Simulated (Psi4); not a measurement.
# Run report: Si₂H₃F, field calculation

Si₂H₃F, multiplicity 3, SMILES F[Si][SiH3], computed with SCS-MP2/3-21G, UHF, in an applied electric field (Psi4 1.11).

The geometry comes from this level: GFN2-xTB.

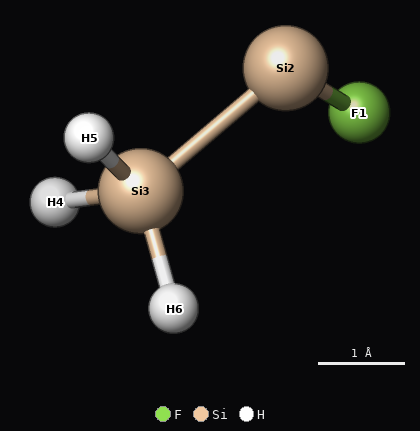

Fig. 1: The structure as given in the input (ball-and-stick view, seen at a tilt; atoms are numbered from 1 in the order of the input). Bond lengths as drawn: F–Si 1.66 Å, H–Si 1.46 to 1.47 Å and Si–Si 2.27 Å.

**Input (job.py)**
```python
import psi4

psi4.set_memory(1600000000)
psi4.set_num_threads(1)
psi4.core.set_output_file('run.log', False)

with open('fh3si2.xyz') as f:
    atoms = ''.join(f.readlines()[2:])
m = psi4.geometry('0 3\n' + atoms + 'symmetry c1\nno_reorient\nno_com')

options = {'reference': 'uhf', 'scf_type': 'pk', 'freeze_core': True, 'mp2_type': 'df', 'perturb_h': True, 'perturb_with': 'dipole', 'perturb_dipole': [-0.005, 0.0, 0.0], 'df_scf_guess': False, 'guess': 'core', 'maxiter': 60}
psi4.set_options(options)

E, wfn = psi4.energy("scs-mp2/3-21G", return_wfn=True)
print(f'scs-mp2/3-21G energy: {E:.10f} Eh')
for k, v in sorted(psi4.core.scalar_variables().items()):
    print(f'{k:45s} {v:18.10f}')
```

**File fh3si2.xyz**
```
6
FH3Si2
F      0.305600    -2.264910     1.255600
Si     1.182750    -1.160380     0.372400
Si    -0.176850     0.540110    -0.272780
H     -1.296890     0.179960    -1.156100
H      0.771310     1.376770    -1.009080
H     -0.785920     1.328460     0.809960
```

Launch command:
```bash
python job.py
```

**Output**
```
=> Loading Basis Set <=

    Name: 3-21G
    Role: ORBITAL
    Keyword: BASIS

         ---------------------------------------------------------
                                   SCF
                              UHF Reference
                        1 Threads,   1525 MiB Core
         ---------------------------------------------------------

  ==> Geometry <==

    Molecular point group: c1
    Full point group: C1

    Geometry (in Angstrom), charge = 0, multiplicity = 3:

       Center              X                  Y                   Z               Mass
    ------------   -----------------  -----------------  -----------------  -----------------
         F            0.305600000000    -2.264910000000     1.255600000000    18.998403162730
         SI           1.182750000000    -1.160380000000     0.372400000000    27.976926534650
         SI          -0.176850000000     0.540110000000    -0.272780000000    27.976926534650
         H           -1.296890000000     0.179960000000    -1.156100000000     1.007825032230
         H            0.771310000000     1.376770000000    -1.009080000000     1.007825032230
         H           -0.785920000000     1.328460000000     0.809960000000     1.007825032230

  Running in c1 symmetry.

  Rotational constants: A =      0.61678  B =      0.08180  C =      0.07396 [cm^-1]
  Rotational constants: A =  18490.71554  B =   2452.40081  C =   2217.36633 [MHz]
  Nuclear repulsion =  132.818635107411694

  Charge       = 0
  Multiplicity = 3
  Electrons    = 40
  Nalpha       = 21
  Nbeta        = 19

  ==> Algorithm <==

  SCF Algorithm Type is PK.
  DIIS enabled.
  MOM disabled.
  Fractional occupation disabled.
  Guess Type is CORE.
  Energy threshold   = 1.00e-08
  Density threshold  = 1.00e-08
  Integral threshold = 1.00e-12

  ==> Primary Basis <==

  Basis Set: 3-21G
    Blend: 3-21G
    Number of shells: 25
    Number of basis functions: 41
    Number of Cartesian functions: 41
    Spherical Harmonics?: false
    Max angular momentum: 1

  ==> Integral Setup <==

  Using in-core PK algorithm.
   Calculation information:
      Number of atoms:                   6
      Number of AO shells:              25
      Number of primitives:             48
      Number of atomic orbitals:        41
      Number of basis functions:        41

      Integral cutoff                 1.00e-12
      Number of threads:                 1

  Performing in-core PK
  Using 742182 doubles for integral storage.
  We computed 43467 shell quartets total.
  Whereas there are 52975 unique shell quartets.

  ==> DiskJK: Disk-Based J/K Matrices <==

    J tasked:                  Yes
    K tasked:                  Yes
    wK tasked:                  No
    Memory [MiB]:             1144
    Schwarz Cutoff:          1E-12

  Perturbing V by -0.005000 mu(x).
  Minimum eigenvalue in the overlap matrix is 1.4593640622E-02.
  Reciprocal condition number of the overlap matrix is 3.9439427117E-03.
    Using symmetric orthogonalization.

  ==> Pre-Iterations <==

  SCF Guess: Core (One-Electron) Hamiltonian.

   -------------------------------------------------------
    Irrep   Nso     Nmo     Nalpha   Nbeta   Ndocc  Nsocc
   -------------------------------------------------------
     A         41      41      21      19      19       2
   -------------------------------------------------------
    Total      41      41      21      19      19       2
   -------------------------------------------------------

  ==> Iterations <==

                        Total Energy        Delta E     RMS |[F,P]|

   @UHF iter   1:  -656.44675473007555   -6.56447e+02   1.24859e-01 ADIIS
   @UHF iter   2:  -639.03098165603694    1.74158e+01   5.74985e-02 DIIS/ADIIS
   @UHF iter   3:  -664.28867865129064   -2.52577e+01   8.33856e-02 DIIS/ADIIS
   @UHF iter   4:  -674.96225554370994   -1.06736e+01   2.57950e-02 DIIS/ADIIS
   @UHF iter   5:  -675.25972144294610   -2.97466e-01   8.78437e-03 DIIS/ADIIS
   @UHF iter   6:  -675.36669820580846   -1.06977e-01   6.09099e-03 DIIS/ADIIS
   @UHF iter   7:  -675.39602147715141   -2.93233e-02   3.01046e-03 DIIS/ADIIS
   @UHF iter   8:  -675.40550875355234   -9.48728e-03   5.27350e-04 DIIS/ADIIS
   @UHF iter   9:  -675.40642036944746   -9.11616e-04   1.99729e-04 DIIS/ADIIS
   @UHF iter  10:  -675.40651554754538   -9.51781e-05   6.27227e-05 DIIS
   @UHF iter  11:  -675.40653406874128   -1.85212e-05   2.63633e-05 DIIS
   @UHF iter  12:  -675.40653718061060   -3.11187e-06   8.53553e-06 DIIS
   @UHF iter  13:  -675.40653755858727   -3.77977e-07   2.61956e-06 DIIS
   @UHF iter  14:  -675.40653759680959   -3.82223e-08   5.64434e-07 DIIS
   @UHF iter  15:  -675.40653759827831   -1.46872e-09   1.55834e-07 DIIS
   @UHF iter  16:  -675.40653759836391   -8.56062e-11   4.40526e-08 DIIS
   @UHF iter  17:  -675.40653759837164   -7.73070e-12   1.58939e-08 DIIS
   @UHF iter  18:  -675.40653759837232   -6.82121e-13   6.57467e-09 DIIS
  Energy and wave function converged.

  ==> Post-Iterations <==

   @Spin Contamination Metric:   4.935045561E-03
   @S^2 Expected:                2.000000000E+00
   @S^2 Observed:                2.004935046E+00
   @S   Expected:                1.000000000E+00
   @S   Observed:                1.000000000E+00

    Orbital Energies [Eh]
    ---------------------

    Alpha Occupied:

       1A    -68.339189     2A    -68.301384     3A    -26.102953
       4A     -6.148707     5A     -6.120876     6A     -4.248491
       7A     -4.245754     8A     -4.237561     9A     -4.218332
      10A     -4.215169    11A     -4.214413    12A     -1.526654
      13A     -0.795245    14A     -0.697065    15A     -0.619030
      16A     -0.610340    17A     -0.551855    18A     -0.507074
      19A     -0.494279    20A     -0.372292    21A     -0.292018

    Alpha Virtual:

      22A      0.115921    23A      0.164450    24A      0.187028
      25A      0.225505    26A      0.271061    27A      0.409267
      28A      0.450934    29A      0.457565    30A      0.477361
      31A      0.493281    32A      0.498608    33A      0.611437
      34A      0.662535    35A      1.328533    36A      1.345000
      37A      1.350668    38A      2.274314    39A      2.317325
      40A      2.454997    41A      3.702062

    Beta Occupied:

       1A    -68.328036     2A    -68.299938     3A    -26.095850
       4A     -6.131712     5A     -6.118544     6A     -4.231420
       7A     -4.223590     8A     -4.218100     9A     -4.214169
      10A     -4.214019    11A     -4.212329    12A     -1.507362
      13A     -0.759934    14A     -0.654500    15A     -0.578442
      16A     -0.575394    17A     -0.509754    18A     -0.490189
      19A     -0.456005

    Beta Virtual:

      20A      0.002911    21A      0.067632    22A      0.152379
      23A      0.195127    24A      0.229142    25A      0.252566
      26A      0.289829    27A      0.446644    28A      0.469679
      29A      0.475877    30A      0.488556    31A      0.558022
      32A      0.561136    33A      0.642865    34A      0.682508
      35A      1.333784    36A      1.352227    37A      1.355271
      38A      2.298867    39A      2.333926    40A      2.463003
      41A      3.716865

    Final Occupation by Irrep:
              A
    DOCC [    19 ]
    SOCC [     2 ]
    NA   [    21 ]
    NB   [    19 ]

  @UHF Final Energy:  -675.40653759837232

   => Energetics <=

    Nuclear Repulsion Energy =            132.8186351074116942
    One-Electron Energy =               -1203.7723783683738930
    Two-Electron Energy =                 395.5472056625899882
    Total Energy =                       -675.4065375983723243

  UHF NO Occupations:
  HONO-2 :   19  A 1.9985741
  HONO-1 :   20  A 1.0000000
  HONO-0 :   21  A 1.0000000
  LUNO+0 :   22  A 0.0014259
  LUNO+1 :   23  A 0.0004050
  LUNO+2 :   24  A 0.0002894
  LUNO+3 :   25  A 0.0001131

Computation Completed

Properties will be evaluated at   0.000000,   0.000000,   0.000000 [a0]

Properties computed using the SCF density matrix

 Multipole Moments:

 ------------------------------------------------------------------------------------
     Multipole            Electronic (a.u.)      Nuclear  (a.u.)        Total (a.u.)
 ------------------------------------------------------------------------------------

 L = 1.  Multiply by 2.5417464519 to convert [e a0] to [Debye]
 Dipole X            :        -28.6201950           29.3313841            0.7111890
 Dipole Y            :         49.9722668          -49.4782834            0.4939834
 Dipole Z            :        -21.8661198           21.4292297           -0.4368901
 Magnitude           :                                                    0.9698878

 ------------------------------------------------------------------------------------

	total time  =          0 seconds =       0.00 minutes
 MINTS: Wrapper to libmints.

   Calculation information:
      Number of threads:                 1
      Number of atoms:                   6
      Number of AO shells:              25
      Number of SO shells:              25
      Number of primitives:             48
      Number of atomic orbitals:        41
      Number of basis functions:        41

      Number of irreps:                  1
      Integral cutoff                 1.00e-12
      Number of functions per irrep: [  41 ]

 OEINTS: Overlap, kinetic, potential, dipole, and quadrupole integrals
         stored in file 35.

      Computing two-electron integrals...done
      Computed 310526 non-zero two-electron integrals.
        Stored in file 33.

  Module OCC Options:
  ----------------------------------------------------------------------------
  ACTIVE                        => (empty)
  BASIS_RELATIVISTIC            => (empty)
  BENCH                         => (empty)
  CACHELEVEL                    => (empty)
  CCL_ENERGY                    => (empty)
  CC_MAXITER                    => (empty)
  CC_TYPE                       => (empty)
  CEPA_OS_SCALE                 => (empty)
  CEPA_SOS_SCALE                => (empty)
  CEPA_SS_SCALE                 => (empty)
  CEPA_TYPE                     => (empty)
  CI_TYPE                       => (empty)
  CUBEPROP_BASIS_FUNCTIONS      => (empty)
  CUBEPROP_FILEPATH             => (empty)
  CUBEPROP_ISOCONTOUR_THRESHOLD => (empty)
  CUBEPROP_ORBITALS             => (empty)
  CUBEPROP_TASKS                => (empty)
  CUBIC_BASIS_TOLERANCE         => (empty)
  CUBIC_BLOCK_MAX_POINTS        => (empty)
  CUBIC_GRID_OVERAGE            => (empty)
  CUBIC_GRID_SPACING            => (empty)
  CUTOFF                        => (empty)
  DDX                           => (empty)
  DEBUG                         => (empty)
  DERTYPE                       => (empty)
  DF_BASIS_CC                   => (empty)
  DIE_IF_NOT_CONVERGED          => (empty)
  DIIS_MAX_VECS                 => (empty)
  DIIS_MIN_VECS                 => (empty)
  DKH_ORDER                     => (empty)
  DOCC                          => (empty)
  DO_DIIS                       => (empty)
  DO_LEVEL_SHIFT                => (empty)
  DO_SCS                        => (empty)
  DO_SOS                        => (empty)
  E3_SCALE                      => (empty)
  EA_POLES                      => (empty)
  EKT_EA                        => (empty)
  EKT_IP                        => (empty)
  EP_EA_POLES                   => (empty)
  EP_IP_POLES                   => (empty)
  EP_MAXITER                    => (empty)
  EXTERNAL_POTENTIAL_SYMMETRY   => (empty)
  E_CONVERGENCE                 => 1e-06           !
  FREEZE_CORE                   => 1               !
  FREEZE_CORE_POLICY            => (empty)
  FROZEN_DOCC                   => (empty)
  FROZEN_UOCC                   => (empty)
  INTEGRAL_PACKAGE              => (empty)
  IP_POLES                      => (empty)
  LEVEL_SHIFT                   => (empty)
  LITERAL_CFOUR                 => (empty)
  LS_THC_BASIS_TOLERANCE        => (empty)
  LS_THC_DF                     => (empty)
  LS_THC_PRUNING_SCHEME         => (empty)
  LS_THC_RADIAL_POINTS          => (empty)
  LS_THC_SPHERICAL_POINTS       => (empty)
  LS_THC_S_EPSILON              => (empty)
  LS_THC_WEIGHTS_TOLERANCE      => (empty)
  MAT_NUM_COLUMN_PRINT          => (empty)
  MAX_MOGRAD_CONVERGENCE        => (empty)
  MAX_RADIAL_MOMENT             => (empty)
  MBIS_D_CONVERGENCE            => (empty)
  MBIS_MAXITER                  => (empty)
  MBIS_PRUNING_SCHEME           => (empty)
  MBIS_RADIAL_POINTS            => (empty)
  MBIS_SPHERICAL_POINTS         => (empty)
  MOGRAD_DAMPING                => (empty)
  MOLDEN_WITH_VIRTUAL           => (empty)
  MO_MAXITER                    => (empty)
  MO_READ                       => (empty)
  MO_STEP_MAX                   => (empty)
  MO_WRITE                      => (empty)
  MP2_OS_SCALE                  => (empty)
  MP2_SOS_SCALE                 => (empty)
  MP2_SOS_SCALE2                => (empty)
  MP2_SS_SCALE                  => (empty)
  MP2_TYPE                      => DF              !
  MP_TYPE                       => (empty)
  NAT_ORBS                      => (empty)
  NUM_FROZEN_DOCC               => (empty)
  NUM_FROZEN_UOCC               => (empty)
  NUM_GPUS                      => (empty)
  OCC_ORBS_PRINT                => (empty)
  OEPROP                        => (empty)
  OPT_METHOD                    => (empty)
  ORBITAL_OPTIMIZER_PACKAGE     => (empty)
  ORB_OPT                       => FALSE           !
  ORB_RESP_SOLVER               => (empty)
  ORTH_TYPE                     => (empty)
  OS_SCALE                      => (empty)
  PARENT_SYMMETRY               => (empty)
  PCG_BETA_TYPE                 => (empty)
  PCG_CONVERGENCE               => (empty)
  PCG_MAXITER                   => (empty)
  PCM                           => (empty)
  PE                            => (empty)
  PRINT                         => (empty)
  PRINT_NOONS                   => (empty)
  PROPERTIES                    => (empty)
  PROPERTIES_ORIGIN             => (empty)
  PUREAM                        => (empty)
  QC_MODULE                     => (empty)
  RAS1                          => (empty)
  RAS2                          => (empty)
  RAS3                          => (empty)
  RAS4                          => (empty)
  RELATIVISTIC                  => (empty)
  RELAXED                       => (empty)
  REMP_A                        => (empty)
  RESTRICTED_DOCC               => (empty)
  RESTRICTED_UOCC               => (empty)
  RMS_MOGRAD_CONVERGENCE        => (empty)
  R_CONVERGENCE                 => (empty)
  SCF_TYPE                      => PK              !
  SCREENING                     => (empty)
  SCS_TYPE                      => (empty)
  SOCC                          => (empty)
  SOS_TYPE                      => (empty)
  SPIN_SCALE_TYPE               => SCS             !
  SS_SCALE                      => (empty)
  SYMMETRIZE                    => (empty)
  TPDM_ABCD_TYPE                => (empty)
  WFN                           => (empty)
  WFN_TYPE                      => OMP2            !
  WRITER_FILE_LABEL             => (empty)
  ZORA_BASIS_TOLERANCE          => (empty)
  ZORA_NR_DEBUG                 => (empty)
  ZORA_PRUNING_SCHEME           => (empty)
  ZORA_RADIAL_POINTS            => (empty)
  ZORA_SPHERICAL_POINTS         => (empty)

 ==============================================================================
 ==============================================================================
 ==============================================================================

                             MP2

 ==============================================================================
 ==============================================================================
 ==============================================================================

	MO spaces per irreps...

	IRREP   FC   AOCC  BOCC  AVIR    BVIR  FV
	==========================================
	   A    11    10     8    20     22     0
	==========================================

	Computing MP2 energy using SCF MOs (Canonical MP2)...
	==============================================================================
	Nuclear Repulsion Energy (a.u.)    :   132.81863510741169
	SCF Energy (a.u.)                  :  -675.40653759837232
	REF Energy (a.u.)                  :  -675.40653759837232
	Alpha-Alpha Contribution (a.u.)    :    -0.02282741372756
	Alpha-Beta Contribution (a.u.)     :    -0.15784468320553
	Beta-Beta Contribution (a.u.)      :    -0.02258018272225
	Scaled_SS Correlation Energy (a.u.):    -0.01513586548327
	Scaled_OS Correlation Energy (a.u.):    -0.18941361984664
	SCS-MP2 Total Energy (a.u.)        :  -675.61108708370216
	SOS-MP2 Total Energy (a.u.)        :  -675.59595121821894
	SCSN-MP2 Total Energy (a.u.)       :  -675.48645496812401
	SCS-MP2-VDW Total Energy (a.u.)    :  -675.63128259110033
	SOS-PI-MP2 Total Energy (a.u.)     :  -675.62752015486012
	MP2 Correlation Energy (a.u.)      :    -0.20325227965535
	MP2 Total Energy (a.u.)            :  -675.60978987802764
	==============================================================================

	total time  =          0 seconds =       0.00 minutes
```

**Standard output**
```
scs-mp2/3-21G energy: -675.6110870837 Eh
CURRENT CORRELATION ENERGY                         -0.2045494853
CURRENT ENERGY                                   -675.6110870837
CURRENT REFERENCE ENERGY                         -675.4065375984
DD SOLVATION ENERGY                                 0.0000000000
HF KINETIC ENERGY                                 674.9415551917
HF POTENTIAL ENERGY                             -1350.3480927901
HF TOTAL ENERGY                                  -675.4065375984
HF VIRIAL RATIO                                     2.0006889225
MP2 CORRELATION ENERGY                             -0.2032522797
MP2 DOUBLES ENERGY                                 -0.2032522797
MP2 OPPOSITE-SPIN CORRELATION ENERGY               -0.1578446832
MP2 SAME-SPIN CORRELATION ENERGY                   -0.0454075964
MP2 SINGLES ENERGY                                  0.0000000000
MP2 TOTAL ENERGY                                 -675.6097898780
NUCLEAR REPULSION ENERGY                          132.8186351074
ONE-ELECTRON ENERGY                             -1203.7723783684
PCM POLARIZATION ENERGY                             0.0000000000
PE ENERGY                                           0.0000000000
SCF ITERATION ENERGY                             -675.4065375984
SCF ITERATIONS                                     18.0000000000
SCF TOTAL ENERGY                                 -675.4065375984
SCS(N)-MP2 CORRELATION ENERGY                      -0.0799173698
SCS(N)-MP2 TOTAL ENERGY                          -675.4864549681
SCS-MP2 CORRELATION ENERGY                         -0.2045494853
SCS-MP2 TOTAL ENERGY                             -675.6110870837
SCS-MP2-VDW CORRELATION ENERGY                     -0.2247449927
SCS-MP2-VDW TOTAL ENERGY                         -675.6312825911
SOS-MP2 CORRELATION ENERGY                         -0.1894136198
SOS-MP2 TOTAL ENERGY                             -675.5959512182
SOS-PI-MP2 CORRELATION ENERGY                      -0.2209825565
SOS-PI-MP2 TOTAL ENERGY                          -675.6275201549
TWO-ELECTRON ENERGY                               395.5472056626
```

**Key numbers**

```tsv
quantity	value
outcome	converged
total energy	−675.611087 hartree
SCF energy	−675.406538 hartree
MP2 energy	−675.609790 hartree
correlation energy	−0.204549 hartree
basis functions	41
⟨S²⟩	2.005
hardware	1 thread of Intel Xeon @ 2.50GHz (Skylake/Cascade Lake), 16 GiB of memory available, shared host
wall time	2.3 s
peak memory	0.19 GiB
```

Settings chosen away from the usual ones: df_scf_guess set to false; guess set to core.
